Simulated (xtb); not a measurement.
# C3H5B (SMILES BCC#C): a chain of runs

Aim: a structure relaxation (GFN2-xTB), then vibrational wavenumbers, then vibrational wavenumbers of C3H5B. 

The results are computed with xtb 6.7.1 later snapshot.

### Step 1. Starting point

C3H5B has 9 atoms, charge 0, and is taken as a singlet. SMILES: `BCC#C`. Geometry: relaxed at GFN2-xTB. The run starts from this shape.

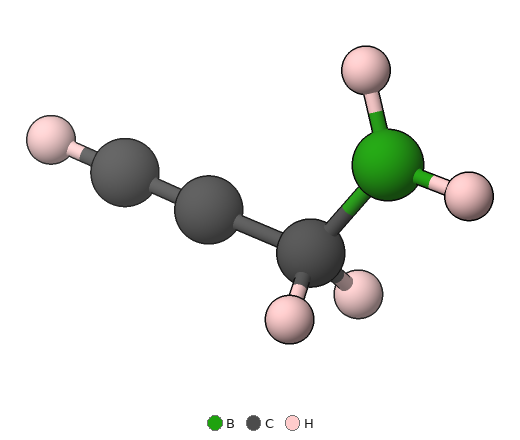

Viewed from a chosen angle; boron green, carbon dark grey, hydrogen pink.

### Step 2. A structure relaxation at GFN2-xTB (run 1)

The input, xcontrol:

```
$chrg 0
$spin 0
$end
```

The input, coord:

```
$coord
     -0.696609741321      1.750018672232     -2.160032549492  b
      0.485980867470     -0.702373406001     -0.972112913030  c
      0.298954672916     -0.915383334769      1.749300576305  c
      0.124646335180     -1.053522314479      3.999662034554  c
     -0.496997970777      2.067114715944     -4.338830079402  h
     -1.764682946959      3.227255378375     -0.914362882661  h
      2.481474963291     -0.856593955032     -1.510231324278  h
     -0.424886021861     -2.357622313083     -1.827629724171  h
     -0.007917952462     -1.158874545927      5.974236862176  h
$end
```

The run is started by

```console
$ xtb coord -o vtight -I xcontrol --gfn 2 > xtb.out 2> xtb.err
```

Output:

```text
* xtb version 6.7.1
[...]
          :  # basis functions                  21          :
[...]
          :  # electrons                        20          :
[...]
          :  Hamiltonian                  GFN2-xTB          :
[...]
          :  net charge                          0          :
          :  unpaired electrons                  0          :
[...]
   *** convergence criteria satisfied after 12 iterations ***
[...]
   *** GEOMETRY OPTIMIZATION CONVERGED AFTER 14 ITERATIONS ***
[...]
   *** convergence criteria satisfied after 3 iterations ***
[...]
         ::                     SUMMARY                     ::
         :::::::::::::::::::::::::::::::::::::::::::::::::::::
         :: total energy             -10.111784752632 Eh    ::
         :: gradient norm              0.000066551489 Eh/a0 ::
         :: HOMO-LUMO gap              3.517797730445 eV    ::
         ::.................................................::
         :: SCC energy               -10.339465639246 Eh    ::
         :: -> isotropic ES            0.021115073141 Eh    ::
         :: -> anisotropic ES          0.003362421075 Eh    ::
         :: -> anisotropic XC          0.009353169377 Eh    ::
         :: -> dispersion             -0.003714251519 Eh    ::
         :: repulsion energy           0.227680886614 Eh    ::
         :: add. restraining           0.000000000000 Eh    ::
         :: total charge              -0.000000000000 e     ::
         :::::::::::::::::::::::::::::::::::::::::::::::::::::
[...]
        10        2.0000           -0.3877829             -10.5521 (HOMO)
        11                         -0.2585062              -7.0343 (LUMO)
[...]
     #   Z          covCN         q      C6AA      α(0)
     1   5          2.781     0.248    17.624     7.019
     2   6          3.727    -0.118    22.869     6.828
     3   6          1.962    -0.030    31.872     9.117
     4   6          1.909    -0.124    34.579     9.497
     5   1          0.939    -0.092     5.275     3.591
     6   1          0.940    -0.082     4.964     3.483
     7   1          0.924     0.067     2.123     2.279
     8   1          0.924     0.067     2.123     2.278
     9   1          0.928     0.065     2.145     2.290
[...]
          | TOTAL ENERGY              -10.111784752632 Eh   |
          | GRADIENT NORM               0.000066551489 Eh/α |
          | HOMO-LUMO GAP               3.517797730445 eV   |
           -------------------------------------------------
[...]
```

Standard error:

```text
normal termination of xtb
```

Wall time 0.046 s (1 thread of Arm Neoverse V2, shared host).

Steps, from the record of the run:

```csv
step,energy from the first frame kept (eV)
0,0.0000
1,0.0000
2,-0.0004
3,-0.0004
4,-0.0006
5,-0.0006
6,-0.0007
7,-0.0007
8,-0.0007
9,-0.0007
10,-0.0007
11,-0.0008
12,-0.0008
13,-0.0008
```

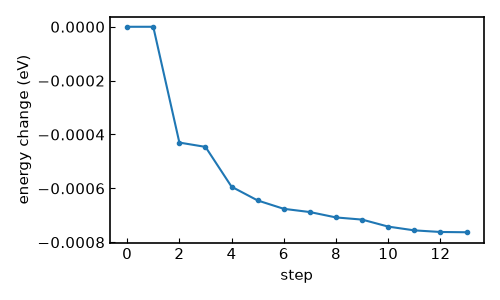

Energy along the run.

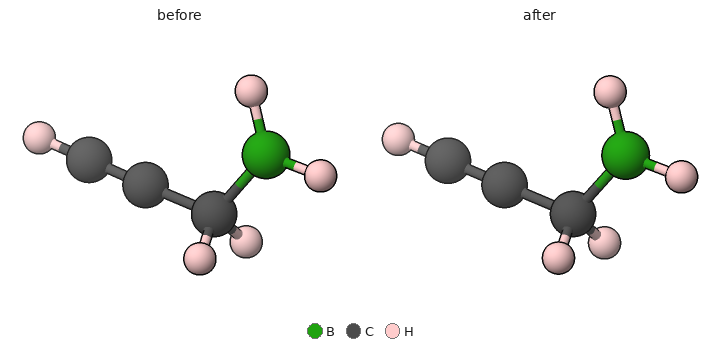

Before and after, at one scale.

After the run. Bond lengths: B1–C2 1.572 Å, C2–C3 1.448 Å, C3–C4 1.197 Å, B1–H5 1.170 Å, B1–H6 1.168 Å, C2–H7 1.097 Å, C2–H8 1.097 Å, C4–H9 1.049 Å. Some angles: B1–C2–C3 116.4°, C2–C3–C4 179.7°, B1–C2–H7 109.1°, B1–C2–H8 109.1°, C3–C2–H7 108.4°, C3–C2–H8 108.4°, C2–B1–H5 118.2°, C2–B1–H6 121.6°, C3–C4–H9 180.0°, H7–C2–H8 104.8°.

### Step 3. The harmonic vibrations at GFN2-xTB (run 2)

The input, struc.tmol:

```
$coord
     -0.701485234722      1.753873713526     -2.175603892759  b
      0.480746326105     -0.685876096933     -0.959924179526  c
      0.288013158654     -0.903100114959      1.760242090566  c
      0.124211698172     -1.072362883941      4.009413021357  c
     -0.579427824333      1.992187075103     -4.370142841287  h
     -1.680420059062      3.300746827361     -0.942255240261  h
      2.482268648263     -0.803983979722     -1.487025487468  h
     -0.393006342138     -2.360230135135     -1.814930764613  h
     -0.020919268200     -1.221235508039      5.980227293991  h
$end
```

The run is started by

```console
$ xtb struc.tmol --hess -c 0 --uhf 0 --gfn 2 > out.txt
```

Output:

```text
* xtb version 6.7.1
[...]
          :  # basis functions                  21          :
[...]
          :  # electrons                        20          :
[...]
          :  Hamiltonian                  GFN2-xTB          :
[...]
          :  net charge                          0          :
          :  unpaired electrons                  0          :
[...]
   *** convergence criteria satisfied after 12 iterations ***
[...]
         ::                     SUMMARY                     ::
         :::::::::::::::::::::::::::::::::::::::::::::::::::::
         :: total energy             -10.111784752239 Eh    ::
         :: gradient norm              0.000077075397 Eh/a0 ::
         :: HOMO-LUMO gap              3.517737055627 eV    ::
         ::.................................................::
         :: SCC energy               -10.339466308598 Eh    ::
         :: -> isotropic ES            0.021113928696 Eh    ::
         :: -> anisotropic ES          0.003362269982 Eh    ::
         :: -> anisotropic XC          0.009353228143 Eh    ::
         :: -> dispersion             -0.003714235676 Eh    ::
         :: repulsion energy           0.227681556359 Eh    ::
         :: add. restraining           0.000000000000 Eh    ::
         :: total charge               0.000000000000 e     ::
         :::::::::::::::::::::::::::::::::::::::::::::::::::::
[...]
        10        2.0000           -0.3877833             -10.5521 (HOMO)
        11                         -0.2585064              -7.0343 (LUMO)
[...]
     #   Z          covCN         q      C6AA      α(0)
     1   5          2.781     0.248    17.624     7.019
     2   6          3.727    -0.118    22.869     6.828
     3   6          1.962    -0.030    31.872     9.117
     4   6          1.909    -0.124    34.579     9.497
     5   1          0.939    -0.092     5.275     3.591
     6   1          0.940    -0.082     4.964     3.483
     7   1          0.924     0.067     2.123     2.279
     8   1          0.924     0.067     2.123     2.278
     9   1          0.928     0.065     2.145     2.290
[...]
molecular dipole:
                 x           y           z       tot (Debye)
 q only:        0.074      -0.067      -0.332
   full:        0.140      -0.196      -0.299       0.976
molecular quadrupole (traceless):
[...]
          | TOTAL ENERGY              -10.111784752320 Eh   |
          | TOTAL ENTHALPY            -10.040827201765 Eh   |
          | TOTAL FREE ENERGY         -10.074845517467 Eh   |
          | GRADIENT NORM               0.000077174274 Eh/α |
[...]
```

Standard error:

```text
normal termination of xtb
```

It also wrote vibspectrum:

```text
$vibrational spectrum
#  mode     symmetry     wave number   IR intensity    selection rules
#                         cm**(-1)      (km*mol⁻¹)        IR
     1                      -0.00         0.00000          -
     2                      -0.00         0.00000          -
     3                      -0.00         0.00000          -
     4                      -0.00         0.00000          -
     5                       0.00         0.00000          -
     6                       0.00         0.00000          -
     7        a            103.29         4.53947         YES
     8        a            186.02         0.33991         YES
     9        a            278.09         2.82550         YES
    10        a            425.16         1.09909         YES
    11        a            545.14         7.04722         YES
    12        a            648.13        23.72058         YES
    13        a            661.21        25.83654         YES
    14        a            781.25         1.40322         YES
    15        a            860.25       217.41648         YES
    16        a            941.70        19.41656         YES
    17        a           1038.32         5.23907         YES
    18        a           1096.67         6.13969         YES
    19        a           1190.72        54.58202         YES
    20        a           1251.54        59.09726         YES
    21        a           1400.87        21.74940         YES
    22        a           2295.38        28.48163         YES
    23        a           2643.15       107.40307         YES
    24        a           2686.66       121.45953         YES
    25        a           2903.02        20.33142         YES
    26        a           2928.86        31.24314         YES
    27        a           3398.37         1.75948         YES
$end
```

Wall time 0.1 s (1 thread of Arm Neoverse V2, shared host).

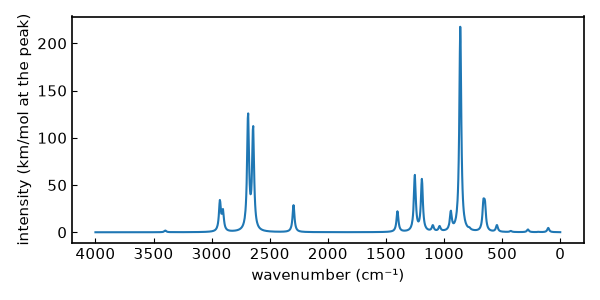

Harmonic infrared spectrum, unscaled, lines broadened by 10 cm⁻¹.

### Step 4. The harmonic vibrations at GFN2-xTB (run 3)

The input, .CHRG:

```
0
```

The input, .UHF:

```
0
```

The input, detailed.inp:

```
$thermo
   temp=298.15,400.0,600.0,800.0,1000.0,1500.0
$end
```

The input, mol.coord:

```
$coord
     -0.701485234722      1.753873713526     -2.175603892759  b
      0.480746326105     -0.685876096933     -0.959924179526  c
      0.288013158654     -0.903100114959      1.760242090566  c
      0.124211698172     -1.072362883941      4.009413021357  c
     -0.579427824333      1.992187075103     -4.370142841287  h
     -1.680420059062      3.300746827361     -0.942255240261  h
      2.482268648263     -0.803983979722     -1.487025487468  h
     -0.393006342138     -2.360230135135     -1.814930764613  h
     -0.020919268200     -1.221235508039      5.980227293991  h
$end
```

The run is started by

```console
$ xtb mol.coord -I detailed.inp --hess | tee mol.out
```

Output:

```text
* xtb version 6.7.1
[...]
          :  # basis functions                  21          :
[...]
          :  # electrons                        20          :
[...]
          :  Hamiltonian                  GFN2-xTB          :
[...]
          :  net charge                          0          :
          :  unpaired electrons                  0          :
[...]
   *** convergence criteria satisfied after 12 iterations ***
[...]
         ::                     SUMMARY                     ::
         :::::::::::::::::::::::::::::::::::::::::::::::::::::
         :: total energy             -10.111784752239 Eh    ::
         :: gradient norm              0.000077075397 Eh/a0 ::
         :: HOMO-LUMO gap              3.517737055627 eV    ::
         ::.................................................::
         :: SCC energy               -10.339466308598 Eh    ::
         :: -> isotropic ES            0.021113928696 Eh    ::
         :: -> anisotropic ES          0.003362269982 Eh    ::
         :: -> anisotropic XC          0.009353228143 Eh    ::
         :: -> dispersion             -0.003714235676 Eh    ::
         :: repulsion energy           0.227681556359 Eh    ::
         :: add. restraining           0.000000000000 Eh    ::
         :: total charge               0.000000000000 e     ::
         :::::::::::::::::::::::::::::::::::::::::::::::::::::
[...]
        10        2.0000           -0.3877833             -10.5521 (HOMO)
        11                         -0.2585064              -7.0343 (LUMO)
[...]
     #   Z          covCN         q      C6AA      α(0)
     1   5          2.781     0.248    17.624     7.019
     2   6          3.727    -0.118    22.869     6.828
     3   6          1.962    -0.030    31.872     9.117
     4   6          1.909    -0.124    34.579     9.497
     5   1          0.939    -0.092     5.275     3.591
     6   1          0.940    -0.082     4.964     3.483
     7   1          0.924     0.067     2.123     2.279
     8   1          0.924     0.067     2.123     2.278
     9   1          0.928     0.065     2.145     2.290
[...]
molecular dipole:
                 x           y           z       tot (Debye)
 q only:        0.074      -0.067      -0.332
   full:        0.140      -0.196      -0.299       0.976
molecular quadrupole (traceless):
[...]
          | TOTAL ENERGY              -10.111784752320 Eh   |
          | TOTAL ENTHALPY             -9.973535703476 Eh   |
          | TOTAL FREE ENERGY         -10.268842303204 Eh   |
          | GRADIENT NORM               0.000077174274 Eh/α |
[...]
```

Standard error:

```text
normal termination of xtb
```

Run time: 0.1 s. Hardware: 1 thread of Arm Neoverse V2, shared host.

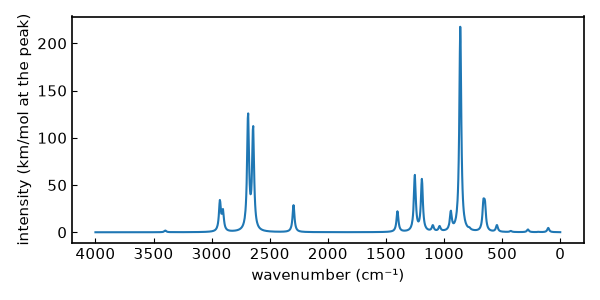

Harmonic infrared spectrum, unscaled, lines broadened by 10 cm⁻¹.

### Step 5. Summary of results

```
                                       quantity         value
       run 1, GFN2-xTB: total energy at the end  -10.11178 Eh
                 run 1, GFN2-xTB: dipole moment        0.98 D
                   run 1, GFN2-xTB: HOMO energy     -10.55 eV
                   run 1, GFN2-xTB: LUMO energy      -7.03 eV
                 run 1, GFN2-xTB: HOMO–LUMO gap       3.52 eV
             run 1, GFN2-xTB: dispersion energy  -9.75 kJ/mol
run 1, GFN2-xTB: mean polarisability (D4 model)    46.4 bohr³
    run 2, GFN2-xTB: lowest harmonic wavenumber      103 cm⁻¹
   run 2, GFN2-xTB: highest harmonic wavenumber     3398 cm⁻¹
             run 2, GFN2-xTB: zero-point energy  169.1 kJ/mol
```

The optimisation (run 1, GFN2-xTB) took 14 steps and changed the energy by -0.001 eV. All 21 modes (run 2, GFN2-xTB) are real, so the shape is a minimum at this level. All 21 modes (run 3, GFN2-xTB) are real, so the shape is a minimum at this level. Mulliken charges (run 3, GFN2-xTB) run from -0.12 on C4 to +0.25 on B1.
